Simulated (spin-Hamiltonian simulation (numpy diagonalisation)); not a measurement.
# χT and magnetisation of a carbon triplet

Computed from a spin Hamiltonian for a carbon triplet in a powder, as isolated centres without exchange between them. Spin S = 1; g = 2.0042; D = 2770 MHz; E = 444 MHz. χ is taken as moment over field at 0.5 T.

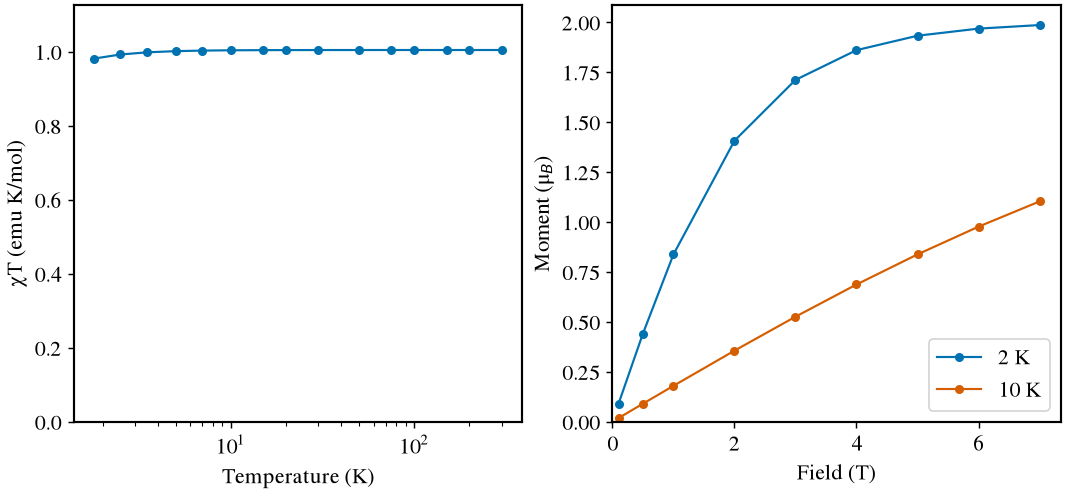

At 300 K χT is 1.005 emu K/mol, an effective moment of 2.83 μ_B. Free spins with S = 1 and these g values give the same: N_A μ_B² g² S(S + 1)/3k_B = 1.005. On cooling to 1.8 K it falls by 2.3 %. The field of 0.5 T used here begins to saturate the spins at such temperatures, which accounts for it. At 2 K and 7 T the moment is 1.99 μ_B, close to the saturation value g S = 2.00 μ_B.
